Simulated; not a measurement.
# Geometry relaxation of BH₂O

System: BH₂O, multiplicity 2, SMILES B[O].
Method: r2SCAN/def2-SVP, UKS.

The geometry comes from this level: PBE0-D4/def2-TZVP.

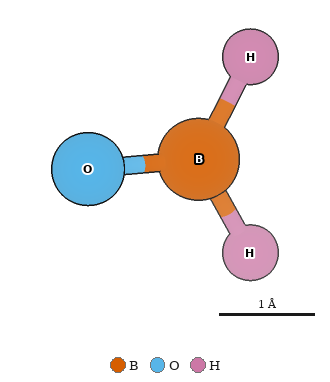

Fig. 1: The starting structure (ball-and-stick view, seen at a tilt). Bond lengths as drawn: B–H 1.21 Å and B–O 1.28 Å.

## Summary

| quantity | value |
| --- | --- |
| outcome | converged |
| total energy | −101.109687 hartree |
| basis functions | 38 |
| largest force | 0.010 eV/Å |
| ⟨S²⟩ | 0.761 |
| SCF solution under orbital rotations | stable |
| dipole moment | 1.43 D |
| hardware | 1 thread of Arm Neoverse V2, 24 GiB of memory available, shared host |
| wall time | 5.7 s |
| peak memory | 0.12 GiB |

## Input file
```yaml
basis:
  gaussian:
    orbitals: def2-SVP
crystal:
  periodic: [false, false, false]
  atoms:
    - symbol: B
      position_ang: [-0.001100, -0.010300, -0.015100]
    - symbol: O
      position_ang: [1.025300, -0.340800, 0.676900]
    - symbol: H
      position_ang: [-1.052600, -0.587700, 0.151600]
    - symbol: H
      position_ang: [0.083900, 0.878500, -0.833600]
magnetization:
  spin_polarized: true
  initial_magnetization: 1
hamiltonian:
  xc: {name: r2SCAN}
relax: {}
```

Launched with:
```bash
dft run molecule.yaml --threads 1 --pin off --max-ram 3480MiB --events-out events.jsonl --progress --plain --runs-dir runs
```

## Output
```
The last accepted step is kept in runs//last_step.txt (removed where the run ends without a failure and the disk answers)
Functional definition: r2SCAN
  name "r2SCAN"
  parameter k0 = 0.174
  parameter k1 = 0.065
  parameter a1 = 4.9479
  exchange = r2scan_x(k0 = k0, k1 = k1, a1 = a1)
  correlation = r2scan_c
413 factors; their error is unknown
mean field evaluation 1: about -2748.7887 eV, gradient 2.5e1 eV
mean field evaluation 2: about -2737.1473 eV, gradient 5.7e1 eV
mean field evaluation 4: about -2751.3026 eV, gradient 2.5e0 eV
mean field evaluation 8: about -2751.3280 eV, gradient 2.4e-2 eV
mean field evaluation 16: about -2751.3280 eV, gradient 3.0e-5 eV
mean field -2751.32797505 eV, -101.1094381660 hartree, gradient 3.0e-5 eV, S^2 0.760162; 0 other end points of the search recorded, 0 dependent functions left out
the calculation of the forces begins
reference -2751.32798286 eV, -101.1094384530 hartree; 8, 7 occupied and 30, 31 virtual orbitals, 413 factors
relax step   1: F+E_penalty+E_count = -2751.32797505 eV  Δ(F+E_penalty+E_count) = +0.000e0 eV  max|allowed force component| = 4.299e-1 eV/Å  Δτ_max = 0.0000 Å  (30 SCF iters, accepted)
these checks for a lower state are left out or cut short: starts, cluster_reference, orbital_swaps, neighbouring_geometries, increment
413 factors; their error is unknown
mean field -2751.33318843 eV, -101.1096297541 hartree, gradient 1.9e-5 eV, S^2 0.760441; 0 other end points of the search recorded, 0 dependent functions left out
the calculation of the forces begins
reference -2751.33319625 eV, -101.1096300417 hartree; 8, 7 occupied and 30, 31 virtual orbitals, 413 factors
relax step   2: F+E_penalty+E_count = -2751.33318843 eV  Δ(F+E_penalty+E_count) = -5.213e-3 eV  max|allowed force component| = 2.361e-1 eV/Å  Δτ_max = 0.0075 Å  (33 SCF iters, accepted)
these checks for a lower state are left out or cut short: starts, cluster_reference, orbital_swaps, neighbouring_geometries, increment
413 factors; their error is unknown
mean field evaluation 32: about -2751.3346 eV, gradient 2.6e-5 eV
mean field -2751.33464024 eV, -101.1096831072 hartree, gradient 2.6e-5 eV, S^2 0.760675; 0 other end points of the search recorded, 0 dependent functions left out
the calculation of the forces begins
reference -2751.33464808 eV, -101.1096833953 hartree; 8, 7 occupied and 30, 31 virtual orbitals, 413 factors
relax step   3: F+E_penalty+E_count = -2751.33464024 eV  Δ(F+E_penalty+E_count) = -1.452e-3 eV  max|allowed force component| = 2.929e-2 eV/Å  Δτ_max = 0.0070 Å  (33 SCF iters, accepted)
these checks for a lower state are left out or cut short: starts, cluster_reference, orbital_swaps, neighbouring_geometries, increment
413 factors; their error is unknown
mean field -2751.33474665 eV, -101.1096870177 hartree, gradient 9.4e-6 eV, S^2 0.760709; 0 other end points of the search recorded, 0 dependent functions left out
the calculation of the forces begins
reference -2751.33475449 eV, -101.1096873058 hartree; 8, 7 occupied and 30, 31 virtual orbitals, 413 factors
relax step   4: F+E_penalty+E_count = -2751.33474665 eV  Δ(F+E_penalty+E_count) = -1.064e-4 eV  max|allowed force component| = 6.752e-3 eV/Å  Δτ_max = 0.0029 Å  (26 SCF iters, accepted)
```

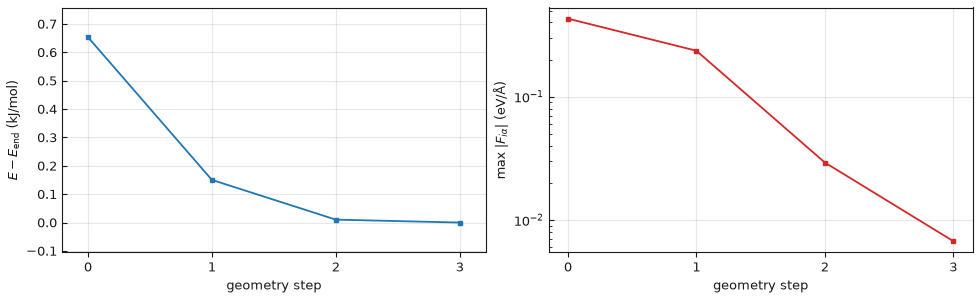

Fig. 2: Progress of the relaxation, step by step (the first geometry is step 0 here and step 1 in the log). The largest move after the best rigid fit is that of B1, 0.015 Å. Largest moves by element: B 0.015 Å, H 0.013 Å, O 0.010 Å. Distances before and after: B1–H3 1.211 → 1.228 Å, B1–O2 1.281 → 1.276 Å. Among the angles that change: H3–B1–H4 120.2° → 118.2°. Over 3 geometry steps the energy falls by 0.65 kJ/mol. Largest force component: 0.43 eV/Å at the start, 0.0068 eV/Å at the end. (Atoms are counted from 1 in the order of the input.)

```
413 factors; their error is unknown
mean field -2751.33474665 eV, -101.1096870177 hartree, gradient 9.6e-6 eV, S^2 0.760709; 1 other end points of the search recorded, 0 dependent functions left out
the calculation of the forces begins
reference -2751.33475449 eV, -101.1096873058 hartree; 8, 7 occupied and 30, 31 virtual orbitals, 413 factors
Total energy: -2751.33475449 eV, -101.1096873058 hartree
Atom 0 at     0.010904    -0.014131    -0.007040 Å, force     0.001073    -0.000276     0.000657 eV/Å
Atom 1 at     1.033130    -0.343322     0.682179 Å, force    -0.001722     0.000489    -0.001098 eV/Å
Atom 2 at    -1.064352    -0.586875     0.146505 Å, force     0.005521     0.006540    -0.004229 eV/Å
Atom 3 at     0.075818     0.884027    -0.841845 Å, force    -0.004872    -0.006752     0.004670 eV/Å
Dipole moment:    -0.238387     0.076767    -0.160728 e Å
```

## Trajectory as extended XYZ (Å, eV, eV/Å), 4 frames, from step=1 to step=4
```
4
Properties=species:S:1:pos:R:3:forces:R:3 step=1 energy=-2751.32798
B    -0.0011   -0.0103   -0.0151    0.4299  -0.1366   0.2881
O     1.0253   -0.3408    0.6769   -0.0944   0.0304  -0.0636
H    -1.0526   -0.5877    0.1516   -0.3055  -0.1239   0.0064
H     0.0839    0.8785   -0.8336   -0.0300   0.2301  -0.2309
4
Properties=species:S:1:pos:R:3:forces:R:3 step=2 energy=-2751.33319
B     0.0036   -0.0118   -0.0119    0.2361  -0.0753   0.1585
O     1.0288   -0.3419    0.6793   -0.0902   0.0290  -0.0608
H    -1.0596   -0.5902    0.1514   -0.1132  -0.0285  -0.0142
H     0.0827    0.8836   -0.8389   -0.0327   0.0749  -0.0836
4
Properties=species:S:1:pos:R:3:forces:R:3 step=3 energy=-2751.33464
B     0.0092   -0.0136   -0.0082    0.0293  -0.0093   0.0197
O     1.0319   -0.3429    0.6814   -0.0144   0.0045  -0.0096
H    -1.0641   -0.5889    0.1486    0.0029   0.0157  -0.0139
H     0.0785    0.8851   -0.8419   -0.0178  -0.0109   0.0039
4
Properties=species:S:1:pos:R:3:forces:R:3 step=4 energy=-2751.33475
B     0.0109   -0.0141   -0.0070    0.0011  -0.0003   0.0007
O     1.0331   -0.3433    0.6822   -0.0017   0.0005  -0.0011
H    -1.0644   -0.5869    0.1465    0.0055   0.0065  -0.0042
H     0.0758    0.8840   -0.8418   -0.0049  -0.0068   0.0047
```
